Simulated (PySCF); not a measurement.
C5H13N (SMILES CCCNCC)

```yaml
atoms:
  - { symbol: C, position_ang: [-2.3247, 0.9952, -0.4409] }
  - { symbol: C, position_ang: [-1.9994, -0.4804, -0.2501] }
  - { symbol: C, position_ang: [-0.5679, -0.7975, -0.6758] }
  - { symbol: N, position_ang: [0.3791, -0.0659, 0.1415] }
  - { symbol: C, position_ang: [1.7641, -0.3136, -0.2036] }
  - { symbol: C, position_ang: [2.6847, 0.4725, 0.7191] }
  - { symbol: H, position_ang: [-3.3162, 1.2230, -0.0568] }
  - { symbol: H, position_ang: [-2.2936, 1.2557, -1.4961] }
  - { symbol: H, position_ang: [-1.5921, 1.6024, 0.0829] }
  - { symbol: H, position_ang: [-2.1254, -0.7489, 0.8017] }
  - { symbol: H, position_ang: [-2.6880, -1.0933, -0.8354] }
  - { symbol: H, position_ang: [-0.4167, -0.4834, -1.7138] }
  - { symbol: H, position_ang: [-0.4025, -1.8915, -0.6310] }
  - { symbol: H, position_ang: [0.2282, -0.2975, 1.1203] }
  - { symbol: H, position_ang: [1.9082, 0.0174, -1.2373] }
  - { symbol: H, position_ang: [2.0224, -1.3889, -0.1602] }
  - { symbol: H, position_ang: [3.7215, 0.3387, 0.4224] }
  - { symbol: H, position_ang: [2.5724, 0.1361, 1.7479] }
  - { symbol: H, position_ang: [2.4361, 1.5293, 0.6729] }
```

Geometry: GFN2-xTB.

Method: PBE0/pcSseg-1, SCF density, gas phase, non-relativistic (PySCF).

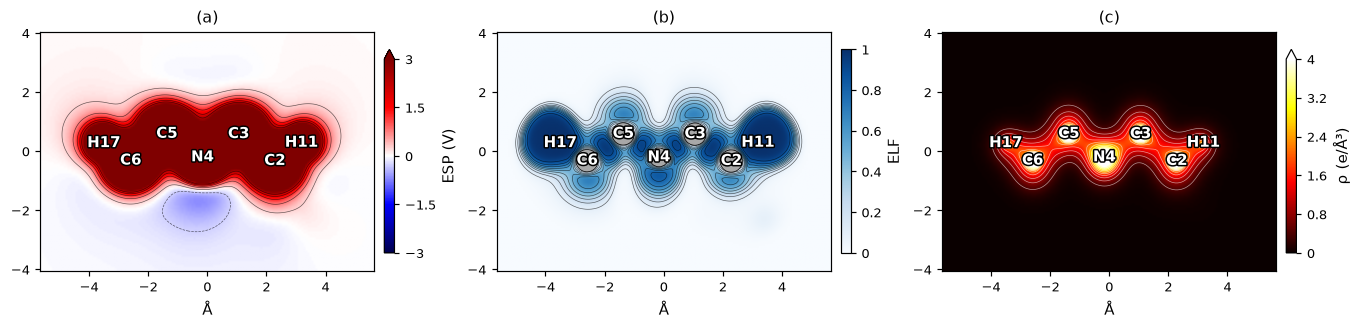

Figure 1. (a) electrostatic potential; (b) ELF; (c) total electron density on the plane of atoms C3, N4 and C5. Grey discs cover the atomic cores in the ELF map.

Read the bonding off the picture.

Answer.
- The plane passes through C, N and H nuclei.
- C–N (1.45 Å): ρ is about 1.9 e/Å³ halfway; the ELF peaks at about 0.95 between the atoms: localised, covalent bonding.
- C–C (1.52 Å): ρ at the midpoint is about 1.7 e/Å³; the ELF peaks at about 0.95 between the atoms: localised, covalent bonding.
- C–H (1.09 Å): ρ is about 2 e/Å³ halfway; the ELF climbs to about 1 towards the hydrogen, as it does in any bond to H (a covalent bond by its length).
- In this plane, outside the dense part of the molecule, the potential is most negative (−0.7 V) near H14, which lies off the plane.

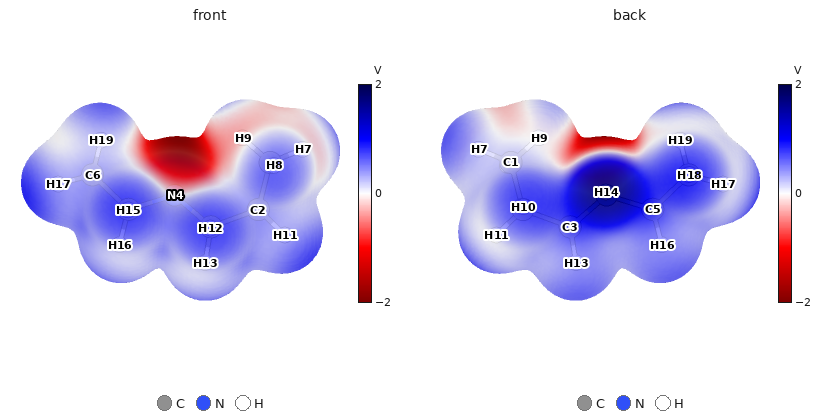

Figure 2. The molecular electrostatic potential painted on the density surface at 0.004 e/bohr³, seen from the front and from behind; red is negative and blue positive.

Which sites attract a positive test charge, and which a negative one?

Answer. A positive charge is drawn to the negative regions and a negative charge to the positive ones. The most negative region (about −1.9 V) lies over N4, the most positive (about +1.7 V) over H14. N4 is a likely acceptor of a hydrogen bond.

How polar is the molecule by this calculation?

Answer. Its dipole moment is 0.95 D.

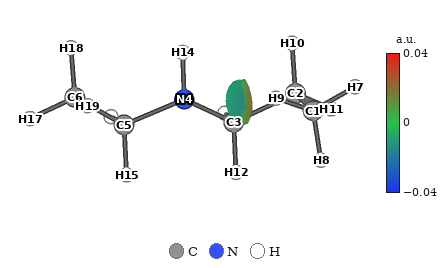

Figure 3. Non-covalent interaction (NCI) plot: the surface where the reduced density gradient is 0.6, for densities under 0.05 a.u., coloured by sign(λ₂)ρ; seen from one side.

What holds or crowds the atoms apart from the covalent bonds?

Answer. Between H9 and C1 on one side and N4 and C3 on the other: a weak contact, attractive (blue-green) on one side and crowded (olive to red) on the other.

Cost: the PBE0/pcSseg-1 NMR shielding run behind this (19 atoms in its input) needed 40 s on one thread of Arm Neoverse N1, with a peak memory of 0.75 GiB. The host was shared, so the time is rough.
